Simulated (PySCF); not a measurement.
# CH9BNP: core binding energies at several levels of theory

Aim: compute the core binding energies of CH9BNP (`C[B@@H-]([NH3+])P`) at several levels, and see how far they spread and what each costs.

The runs use PySCF 2.14.0, with density-fitted response routines of our own; the level of theory stands in each step. All values are computed, except where a source is named. Atoms are numbered from 0 throughout.

## (1) The starting structure

13 atoms, charge 0, multiplicity 1; geometry from: GFN2-xTB. The atoms were then displaced at random by about 0.01 Å, so the start is not that level's minimum.

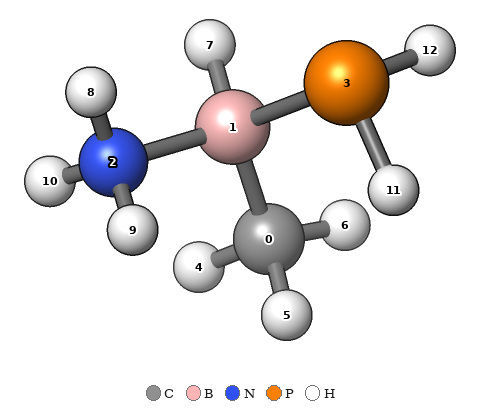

The starting geometry (carbon grey, boron pink, nitrogen blue, phosphorus orange, hydrogen white), atoms numbered.

## (2) Geometry optimisation at PBE0-D3(BJ)/def2-SVP

What the job is given:

```
{"job": {"xc": "PBE0", "basis": "def2-SVP", "d3": "d3bj", "grid": 1, "shake": 0.01, "kind": "geom"}, "charge": 0, "multiplicity": 1}
C      0.051000     1.296170    -0.408860
B     -0.041770     0.016560     0.541370
N     -1.283760    -0.915910    -0.057490
P      1.573020    -1.179660     0.447560
H     -0.910740     1.872280    -0.422090
H      0.253020     1.075480    -1.452820
H      0.810410     2.013830    -0.084980
H     -0.299920     0.249980     1.673450
H     -1.327470    -1.761730     0.518310
H     -1.055860    -1.149130    -1.005470
H     -2.147250    -0.402630     0.005500
H      1.980920    -0.822390    -0.808960
H      2.404220    -0.309750     1.044160
```

The run is started by

```bash
> OMP_NUM_THREADS=1 python probes_run.py task.json out
```

The driver reads the jobs from task.json and runs them one after another.

Log:

```text
step   0  E = -464.01801961  max force = 0.037312
step   1  E = -464.02592621  max force = 0.010303
step   2  E = -464.02648565  max force = 0.002835
step   3  E = -464.02655164  max force = 0.000557
step   4  E = -464.02656832  max force = 0.000655
step   5  E = -464.02658854  max force = 0.000495
step   6  E = -464.02659818  max force = 0.000439
optimisation converged
```

Wall time 22 s (1 thread of Arm Neoverse V2, shared host); peak memory 0.44 GiB.

The steps of the relaxation:

| step | energy from step 0 (eV) | largest force component (eV/Å) |
| --- | --- | --- |
| 0 | 0.0000 | 1.9187 |
| 1 | -0.2151 | 0.5298 |
| 2 | -0.2304 | 0.1458 |
| 3 | -0.2322 | 0.0286 |
| 4 | -0.2326 | 0.0337 |
| 5 | -0.2332 | 0.0255 |
| 6 | -0.2334 | 0.0226 |

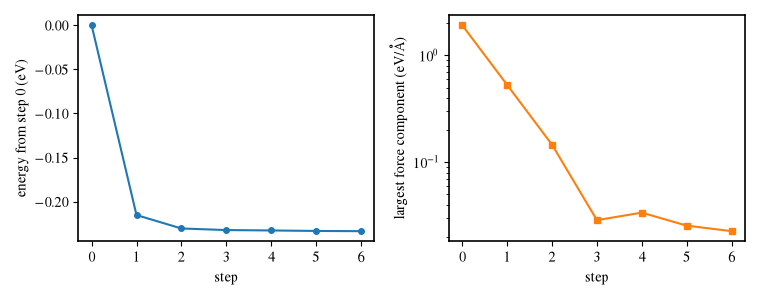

Energy and force, step by step.

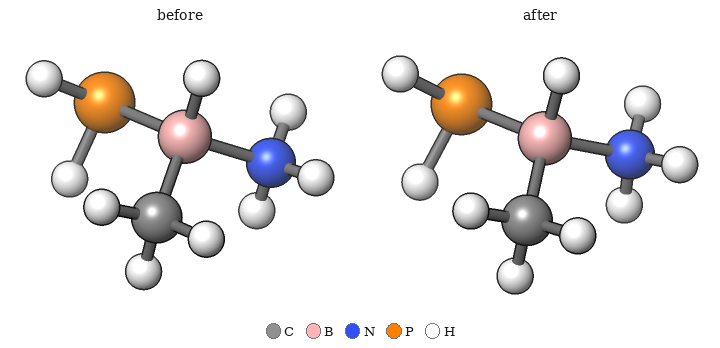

The geometry before (left) and after (right).

Distances of close pairs at the start and the end, largest changes first:

| bond | before (Å) | after (Å) | change (Å) |
| --- | --- | --- | --- |
| P3–H12 | 1.343 | 1.425 | +0.082 |
| P3–H11 | 1.369 | 1.433 | +0.065 |
| B1–H7 | 1.184 | 1.228 | +0.043 |
| B1–P3 | 2.012 | 1.990 | -0.021 |
| B1–N2 | 1.665 | 1.643 | -0.021 |
| N2–H9 | 1.002 | 1.022 | +0.020 |
| C0–H5 | 1.086 | 1.106 | +0.020 |
| N2–H10 | 1.006 | 1.022 | +0.015 |

The next job starts from the end point, and lists it.

| at the end point | value |
| --- | --- |
| point group (found at 0.08 Å tolerance) | C1 |
| rotational constants (GHz, main isotopes) | 6.825, 3.666, 2.655 |
| dipole moment (D) | 5.35 |

## (3) Core-electron binding energies: SCAN, X2C

What the job is given:

```
{"job": {"kind": "xps"}, "charge": 0, "multiplicity": 1}
C      0.180177     1.647034    -0.400165
B      0.262635     0.340712     0.530801
N     -0.930841    -0.686723     0.061294
P      1.910383    -0.773135     0.454864
H     -0.785635     2.181992    -0.325171
H      0.357326     1.431309    -1.470186
H      0.956393     2.368469    -0.099410
H      0.019611     0.537469     1.718081
H     -0.895379    -1.544013     0.616672
H     -0.839236    -0.951707    -0.921915
H     -1.850986    -0.259517     0.183186
H      2.419740    -0.389593    -0.828606
H      2.756687     0.119512     1.173875
```

Method: delta-SCF UKS SCAN, pcX-2 on the ionised atom, pcseg-1 elsewhere, spin-free X2C.

Log:

```text
ground state, core basis on atom 0 (C), 136 functions
  cycle   1  E = -465.12210530  |g| = 5.35e-01
  cycle   2  E = -465.05911965  |g| = 7.21e-01
  cycle   3  E = -465.20917265  |g| = 6.84e-02
  cycle   4  E = -465.21056535  |g| = 2.78e-02
  cycle   5  E = -465.21082780  |g| = 6.98e-03
  cycle   6  E = -465.21084031  |g| = 2.70e-03
  cycle   7  E = -465.21084182  |g| = 1.00e-03
  cycle   8  E = -465.21084280  |g| = 2.04e-04
  E(ground) = -465.23788896 Eh
hole in C 1s of atom 0
  cycle   1  E = -454.01479667  |g| = 1.50e+00
  cycle   2  E = -453.44719723  |g| = 1.73e+00
  cycle   3  E = -454.53373592  |g| = 3.16e-01
  cycle   4  E = -454.57023657  |g| = 1.09e-01
  cycle   5  E = -454.57712888  |g| = 3.67e-02
  cycle   6  E = -454.57787360  |g| = 6.17e-03
  cycle   7  E = -454.57789326  |g| = 4.20e-03
  cycle   8  E = -454.57790629  |g| = 1.11e-03
  cycle   9  E = -454.57790649  |g| = 6.36e-04
  cycle  10  E = -454.57790734  |g| = 3.34e-04
  E(ion) = -454.60437185 Eh   <S^2> = 0.7677   hole on atom = 1.000   binding energy = 289.353 eV
ground state, core basis on atom 1 (B), 136 functions
  cycle   1  E = -465.20491879  |g| = 5.08e-02
  cycle   2  E = -465.20468399  |g| = 3.80e-02
  cycle   3  E = -465.20501734  |g| = 1.89e-02
  cycle   4  E = -465.20513114  |g| = 1.98e-03
  cycle   5  E = -465.20513121  |g| = 5.46e-04
  cycle   6  E = -465.20513106  |g| = 9.45e-05
  E(ground) = -465.23402386 Eh
hole in B 1s of atom 1
  cycle   1  E = -457.63573741  |g| = 1.18e+00
  cycle   2  E = -456.59376301  |g| = 1.75e+00
  cycle   3  E = -458.00316623  |g| = 3.09e-01
  cycle   4  E = -458.05254337  |g| = 1.28e-01
  cycle   5  E = -458.06292900  |g| = 3.78e-02
  cycle   6  E = -458.06358871  |g| = 1.33e-02
  cycle   7  E = -458.06367079  |g| = 5.69e-03
  cycle   8  E = -458.06369570  |g| = 2.21e-03
  cycle   9  E = -458.06369869  |g| = 1.25e-03
  cycle  10  E = -458.06370084  |g| = 4.18e-04
  E(ion) = -458.09439165 Eh   <S^2> = 0.7750   hole on atom = 1.000   binding energy = 194.279 eV
ground state, core basis on atom 2 (N), 136 functions
  cycle   1  E = -465.22413992  |g| = 7.26e-02
  cycle   2  E = -465.22411229  |g| = 1.55e-02
  cycle   3  E = -465.22405929  |g| = 2.05e-02
  cycle   4  E = -465.22418065  |g| = 1.51e-03
  cycle   5  E = -465.22418247  |g| = 2.34e-04
  E(ground) = -465.24941278 Eh
hole in N 1s of atom 2
  cycle   1  E = -449.54499348  |g| = 1.85e+00
  cycle   2  E = -447.16991344  |g| = 2.55e+00
  cycle   3  E = -450.00597766  |g| = 5.85e-01
  cycle   4  E = -450.16047196  |g| = 2.85e-01
  cycle   5  E = -450.21940804  |g| = 9.61e-02
  cycle   6  E = -450.22582699  |g| = 3.15e-02
  cycle   7  E = -450.22640936  |g| = 1.11e-02
  cycle   8  E = -450.22648324  |g| = 2.33e-03
  cycle   9  E = -450.22648797  |g| = 1.02e-03
  cycle  10  E = -450.22648861  |g| = 3.27e-04
  E(ion) = -450.25179959 Eh   <S^2> = 0.7652   hole on atom = 1.000   binding energy = 408.106 eV
ground state, core basis on atom 3 (P), 147 functions
  cycle   1  E = -465.32501868  |g| = 3.40e-01
  cycle   2  E = -465.32502177  |g| = 2.79e-02
  cycle   3  E = -465.32489009  |g| = 3.54e-02
  cycle   4  E = -465.32527583  |g| = 3.56e-03
  cycle   5  E = -465.32527832  |g| = 1.88e-03
  cycle   6  E = -465.32527953  |g| = 1.12e-04
  E(ground) = -465.32234289 Eh
hole in P 1s of atom 3
  cycle   1  E = -385.21864998  |g| = 4.72e+00
  cycle   2  E = -385.49823481  |g| = 2.11e+00
  cycle   3  E = -386.03863679  |g| = 7.61e-01
  cycle   4  E = -386.32534639  |g| = 2.67e-01
  cycle   5  E = -386.36429465  |g| = 7.43e-02
  cycle   6  E = -386.36688041  |g| = 2.40e-02
  cycle   7  E = -386.36715409  |g| = 7.22e-03
  cycle   8  E = -386.36718333  |g| = 2.53e-03
  cycle   9  E = -386.36718696  |g| = 6.44e-04
  cycle  10  E = -386.36718704  |g| = 3.19e-04
  E(ion) = -386.36574255 Eh   <S^2> = 0.7520   hole on atom = 1.000   binding energy = 2148.519 eV
hole in P 2p of atom 3
  cycle   1  E = -459.95525045  |g| = 1.39e+00
  cycle   2  E = -459.89838319  |g| = 1.14e+00
  cycle   3  E = -460.31133819  |g| = 2.32e-01
  cycle   4  E = -460.33981213  |g| = 9.66e-02
  cycle   5  E = -460.34445781  |g| = 3.34e-02
  cycle   6  E = -460.34501459  |g| = 9.63e-03
  cycle   7  E = -460.34506379  |g| = 3.85e-03
  cycle   8  E = -460.34507460  |g| = 1.05e-03
  cycle   9  E = -460.34507471  |g| = 7.05e-04
  cycle  10  E = -460.34507517  |g| = 2.45e-04
  E(ion) = -460.35332152 Eh   <S^2> = 0.7537   hole on atom = 1.002   binding energy = 135.214 eV
  2p3/2 = 134.994 eV   2p1/2 = 135.887 eV
```

It took 26 s on 1 thread of Arm Neoverse V2, shared host; peak memory 0.54 GiB.

Binding energies by hole, beside the orbital energy of the ground state; the difference holds orbital relaxation and, for a density functional, its self-interaction error:

| hole | stands for | environment | ΔSCF (eV; 2p as the shell's mean) | −ε (eV) | ⟨S²⟩ |
| --- | --- | --- | --- | --- | --- |
| C1s on C0 | C0 | methyl carbon bonded to B | 289.35 | 272.3 | 0.768 |
| B1s on B1 | B1 | boron bonded to C, N, P, H | 194.28 | 179.0 | 0.775 |
| N1s on N2 | N2 | donor nitrogen of a Lewis adduct | 408.11 | 388.5 | 0.765 |
| P1s on P3 | P3 | phosphorus bonded to B, 2 H | 2148.52 | 2091.3 | 0.752 |
| P2p on P3 | P3 | phosphorus bonded to B, 2 H | 135.29 | 124.3 | 0.754 |

With the spin-orbit splitting: P3 2p3/2 134.99, 2p1/2 135.89 eV. The table gives each 2p level as the mean over the whole 2p shell (two parts 2p3/2, one part 2p1/2), which differs a little from the single hole in the log.

## (4) Core-electron binding energies: B3LYP, X2C

Settings changed since step 3:

```diff
@@ -1,2 +1,2 @@
-{"job": {"kind": "xps"}, "charge": 0, "multiplicity": 1}
+{"job": {"kind": "xps", "xc": "B3LYP"}, "charge": 0, "multiplicity": 1}
 C      0.180177     1.647034    -0.400165
```

Level: delta-SCF UKS B3LYP, pcX-2 on the ionised atom, pcseg-1 elsewhere, spin-free X2C.

Log:

```text
ground state, core basis on atom 0 (C), 136 functions
  cycle   1  E = -465.22489559  |g| = 4.76e-01
  cycle   2  E = -465.19723554  |g| = 5.80e-01
  cycle   3  E = -465.29458027  |g| = 4.81e-02
  cycle   4  E = -465.29525031  |g| = 1.93e-02
  cycle   5  E = -465.29537529  |g| = 4.78e-03
  cycle   6  E = -465.29538077  |g| = 1.59e-03
  cycle   7  E = -465.29538135  |g| = 3.05e-04
  E(ground) = -465.29516111 Eh
hole in C 1s of atom 0
  cycle   1  E = -454.10309009  |g| = 1.51e+00
  cycle   2  E = -453.66545145  |g| = 1.67e+00
  cycle   3  E = -454.63168871  |g| = 2.52e-01
  cycle   4  E = -454.65696035  |g| = 5.90e-02
  cycle   5  E = -454.65886517  |g| = 1.89e-02
  cycle   6  E = -454.65907011  |g| = 3.35e-03
  cycle   7  E = -454.65907681  |g| = 1.84e-03
  cycle   8  E = -454.65907884  |g| = 6.74e-04
  cycle   9  E = -454.65907882  |g| = 3.27e-04
  E(ion) = -454.65895153 Eh   <S^2> = 0.7597   hole on atom = 1.000   binding energy = 289.426 eV
ground state, core basis on atom 1 (B), 136 functions
  cycle   1  E = -465.29144493  |g| = 3.23e-02
  cycle   2  E = -465.29145171  |g| = 9.62e-03
  cycle   3  E = -465.29145269  |g| = 8.79e-03
  cycle   4  E = -465.29147681  |g| = 7.98e-04
  cycle   5  E = -465.29147754  |g| = 2.24e-04
  E(ground) = -465.29108984 Eh
hole in B 1s of atom 1
  cycle   1  E = -457.70718443  |g| = 1.18e+00
  cycle   2  E = -457.06309162  |g| = 1.54e+00
  cycle   3  E = -458.10591927  |g| = 2.53e-01
  cycle   4  E = -458.14018448  |g| = 7.32e-02
  cycle   5  E = -458.14318677  |g| = 2.25e-02
  cycle   6  E = -458.14341939  |g| = 6.71e-03
  cycle   7  E = -458.14344288  |g| = 1.54e-03
  cycle   8  E = -458.14344482  |g| = 6.88e-04
  cycle   9  E = -458.14344500  |g| = 2.48e-04
  E(ion) = -458.14308159 Eh   <S^2> = 0.7605   hole on atom = 1.000   binding energy = 194.507 eV
ground state, core basis on atom 2 (N), 136 functions
  cycle   1  E = -465.30676536  |g| = 5.39e-02
  cycle   2  E = -465.30670013  |g| = 2.54e-02
  cycle   3  E = -465.30673722  |g| = 2.16e-02
  cycle   4  E = -465.30683235  |g| = 4.65e-04
  cycle   5  E = -465.30683325  |g| = 1.42e-04
  E(ground) = -465.30661190 Eh
hole in N 1s of atom 2
  cycle   1  E = -449.63738777  |g| = 1.86e+00
  cycle   2  E = -448.03670353  |g| = 2.30e+00
  cycle   3  E = -450.13910731  |g| = 5.30e-01
  cycle   4  E = -450.28991913  |g| = 1.71e-01
  cycle   5  E = -450.30954975  |g| = 5.66e-02
  cycle   6  E = -450.31152263  |g| = 1.42e-02
  cycle   7  E = -450.31164886  |g| = 5.06e-03
  cycle   8  E = -450.31166554  |g| = 1.16e-03
  cycle   9  E = -450.31166651  |g| = 5.27e-04
  cycle  10  E = -450.31166670  |g| = 1.99e-04
  E(ion) = -450.31135126 Eh   <S^2> = 0.7591   hole on atom = 1.000   binding energy = 408.042 eV
ground state, core basis on atom 3 (P), 147 functions
  cycle   1  E = -465.39052151  |g| = 1.93e-01
  cycle   2  E = -465.39060878  |g| = 3.71e-02
  cycle   3  E = -465.39062362  |g| = 2.51e-02
  cycle   4  E = -465.39072528  |g| = 7.06e-03
  cycle   5  E = -465.39073460  |g| = 8.27e-04
  cycle   6  E = -465.39073529  |g| = 8.59e-05
  E(ground) = -465.39070702 Eh
hole in P 1s of atom 3
  cycle   1  E = -385.35543336  |g| = 4.76e+00
  cycle   2  E = -385.75877309  |g| = 2.05e+00
  cycle   3  E = -386.30814835  |g| = 6.14e-01
  cycle   4  E = -386.47293420  |g| = 2.05e-01
  cycle   5  E = -386.49632319  |g| = 4.51e-02
  cycle   6  E = -386.49730718  |g| = 1.07e-02
  cycle   7  E = -386.49736617  |g| = 2.60e-03
  cycle   8  E = -386.49736958  |g| = 3.83e-04
  E(ion) = -386.49747864 Eh   <S^2> = 0.7517   hole on atom = 1.000   binding energy = 2146.794 eV
hole in P 2p of atom 3
  cycle   1  E = -460.04675305  |g| = 1.37e+00
  cycle   2  E = -460.07455853  |g| = 1.07e+00
  cycle   3  E = -460.41405548  |g| = 1.47e-01
  cycle   4  E = -460.42517816  |g| = 6.71e-02
  cycle   5  E = -460.42747952  |g| = 1.92e-02
  cycle   6  E = -460.42767133  |g| = 2.53e-03
  cycle   7  E = -460.42767514  |g| = 6.37e-04
  cycle   8  E = -460.42767530  |g| = 3.20e-04
  E(ion) = -460.42776894 Eh   <S^2> = 0.7523   hole on atom = 1.002   binding energy = 135.048 eV
  2p3/2 = 134.827 eV   2p1/2 = 135.714 eV
```

Wall time 25 s (1 thread of Arm Neoverse V2, shared host); peak memory 0.54 GiB.

The holes in one table. −ε is the ground-state orbital energy:

| hole | stands for | environment | ΔSCF (eV; 2p as the shell's mean) | −ε (eV) | ⟨S²⟩ |
| --- | --- | --- | --- | --- | --- |
| C1s on C0 | C0 | methyl carbon bonded to B | 289.43 | 275.6 | 0.760 |
| B1s on B1 | B1 | boron bonded to C, N, P, H | 194.51 | 182.7 | 0.760 |
| N1s on N2 | N2 | donor nitrogen of a Lewis adduct | 408.04 | 392.3 | 0.759 |
| P1s on P3 | P3 | phosphorus bonded to B, 2 H | 2146.79 | 2100.8 | 0.752 |
| P2p on P3 | P3 | phosphorus bonded to B, 2 H | 135.12 | 126.6 | 0.752 |

With the spin-orbit splitting: P3 2p3/2 134.83, 2p1/2 135.71 eV. The table gives each 2p level as the mean over the whole 2p shell (two parts 2p3/2, one part 2p1/2), which differs a little from the single hole in the log.

## (5) Core-electron binding energies: PBE0, X2C

Settings changed since step 4:

```diff
@@ -1,2 +1,2 @@
-{"job": {"kind": "xps", "xc": "B3LYP"}, "charge": 0, "multiplicity": 1}
+{"job": {"kind": "xps", "xc": "PBE0"}, "charge": 0, "multiplicity": 1}
 C      0.180177     1.647034    -0.400165
```

With the program's defaults for keys left out, this is: delta-SCF UKS PBE0, pcX-2 on the ionised atom, pcseg-1 elsewhere, spin-free X2C.

Log:

```text
ground state, core basis on atom 0 (C), 136 functions
  cycle   1  E = -464.91917279  |g| = 4.35e-01
  cycle   2  E = -464.91243649  |g| = 4.79e-01
  cycle   3  E = -464.97890596  |g| = 4.22e-02
  cycle   4  E = -464.97941276  |g| = 1.53e-02
  cycle   5  E = -464.97949272  |g| = 3.41e-03
  cycle   6  E = -464.97949628  |g| = 1.19e-03
  cycle   7  E = -464.97949627  |g| = 2.61e-04
  E(ground) = -464.97924151 Eh
hole in C 1s of atom 0
  cycle   1  E = -453.80758065  |g| = 1.51e+00
  cycle   2  E = -453.49881346  |g| = 1.55e+00
  cycle   3  E = -454.33847485  |g| = 2.39e-01
  cycle   4  E = -454.36168242  |g| = 5.10e-02
  cycle   5  E = -454.36309432  |g| = 1.60e-02
  cycle   6  E = -454.36324318  |g| = 3.16e-03
  cycle   7  E = -454.36325056  |g| = 1.79e-03
  cycle   8  E = -454.36325340  |g| = 6.93e-04
  cycle   9  E = -454.36325365  |g| = 2.97e-04
  E(ion) = -454.36307755 Eh   <S^2> = 0.7628   hole on atom = 1.000   binding energy = 288.881 eV
ground state, core basis on atom 1 (B), 136 functions
  cycle   1  E = -464.97566032  |g| = 4.52e-02
  cycle   2  E = -464.97566581  |g| = 1.03e-02
  cycle   3  E = -464.97566802  |g| = 9.54e-03
  cycle   4  E = -464.97569538  |g| = 7.07e-04
  cycle   5  E = -464.97569614  |g| = 1.51e-04
  E(ground) = -464.97533200 Eh
hole in B 1s of atom 1
  cycle   1  E = -457.41663638  |g| = 1.19e+00
  cycle   2  E = -456.93626265  |g| = 1.41e+00
  cycle   3  E = -457.81544294  |g| = 2.46e-01
  cycle   4  E = -457.84824120  |g| = 6.25e-02
  cycle   5  E = -457.85028131  |g| = 2.16e-02
  cycle   6  E = -457.85048821  |g| = 5.62e-03
  cycle   7  E = -457.85050830  |g| = 1.53e-03
  cycle   8  E = -457.85051252  |g| = 7.26e-04
  cycle   9  E = -457.85051326  |g| = 2.55e-04
  E(ion) = -457.85018926 Eh   <S^2> = 0.7659   hole on atom = 1.000   binding energy = 193.885 eV
ground state, core basis on atom 2 (N), 136 functions
  cycle   1  E = -464.99144502  |g| = 7.26e-02
  cycle   2  E = -464.99142164  |g| = 1.85e-02
  cycle   3  E = -464.99140519  |g| = 2.06e-02
  cycle   4  E = -464.99148674  |g| = 3.72e-04
  cycle   5  E = -464.99148871  |g| = 8.79e-05
  E(ground) = -464.99119962 Eh
hole in N 1s of atom 2
  cycle   1  E = -449.33852779  |g| = 1.86e+00
  cycle   2  E = -448.05485880  |g| = 2.17e+00
  cycle   3  E = -449.87003366  |g| = 4.87e-01
  cycle   4  E = -449.99873895  |g| = 1.44e-01
  cycle   5  E = -450.01243689  |g| = 4.62e-02
  cycle   6  E = -450.01367919  |g| = 1.18e-02
  cycle   7  E = -450.01376970  |g| = 4.01e-03
  cycle   8  E = -450.01378100  |g| = 1.09e-03
  cycle   9  E = -450.01378309  |g| = 5.17e-04
  cycle  10  E = -450.01378283  |g| = 1.88e-04
  E(ion) = -450.01344442 Eh   <S^2> = 0.7608   hole on atom = 1.000   binding energy = 407.565 eV
ground state, core basis on atom 3 (P), 147 functions
  cycle   1  E = -465.07484809  |g| = 2.42e-01
  cycle   2  E = -465.07488438  |g| = 3.21e-02
  cycle   3  E = -465.07485316  |g| = 2.93e-02
  cycle   4  E = -465.07501468  |g| = 5.10e-03
  cycle   5  E = -465.07501934  |g| = 5.30e-04
  cycle   6  E = -465.07502064  |g| = 6.73e-05
  E(ground) = -465.07492517 Eh
hole in P 1s of atom 3
  cycle   1  E = -385.06634504  |g| = 4.76e+00
  cycle   2  E = -385.58265409  |g| = 1.92e+00
  cycle   3  E = -386.07145794  |g| = 5.28e-01
  cycle   4  E = -386.19174826  |g| = 1.68e-01
  cycle   5  E = -386.20764802  |g| = 3.48e-02
  cycle   6  E = -386.20823279  |g| = 7.60e-03
  cycle   7  E = -386.20826291  |g| = 1.91e-03
  cycle   8  E = -386.20826465  |g| = 3.28e-04
  E(ion) = -386.20833418 Eh   <S^2> = 0.7518   hole on atom = 1.000   binding energy = 2146.069 eV
hole in P 2p of atom 3
  cycle   1  E = -459.74049588  |g| = 1.37e+00
  cycle   2  E = -459.82607161  |g| = 9.84e-01
  cycle   3  E = -460.11075750  |g| = 1.28e-01
  cycle   4  E = -460.11921285  |g| = 5.70e-02
  cycle   5  E = -460.12088043  |g| = 1.52e-02
  cycle   6  E = -460.12099960  |g| = 2.11e-03
  cycle   7  E = -460.12100182  |g| = 6.39e-04
  cycle   8  E = -460.12100205  |g| = 2.81e-04
  E(ion) = -460.12104939 Eh   <S^2> = 0.7527   hole on atom = 1.002   binding energy = 134.802 eV
  2p3/2 = 134.578 eV   2p1/2 = 135.461 eV
```

It took 24 s on 1 thread of Arm Neoverse V2, shared host; peak memory 0.55 GiB.

The holes in one table. −ε is the ground-state orbital energy:

| hole | stands for | environment | ΔSCF (eV; 2p as the shell's mean) | −ε (eV) | ⟨S²⟩ |
| --- | --- | --- | --- | --- | --- |
| C1s on C0 | C0 | methyl carbon bonded to B | 288.88 | 277.0 | 0.763 |
| B1s on B1 | B1 | boron bonded to C, N, P, H | 193.89 | 183.6 | 0.766 |
| N1s on N2 | N2 | donor nitrogen of a Lewis adduct | 407.57 | 394.1 | 0.761 |
| P1s on P3 | P3 | phosphorus bonded to B, 2 H | 2146.07 | 2105.0 | 0.752 |
| P2p on P3 | P3 | phosphorus bonded to B, 2 H | 134.87 | 127.5 | 0.753 |

With the spin-orbit splitting: P3 2p3/2 134.58, 2p1/2 135.46 eV. The table gives each 2p level as the mean over the whole 2p shell (two parts 2p3/2, one part 2p1/2), which differs a little from the single hole in the log.

(Part 1 of 3 ends here.)
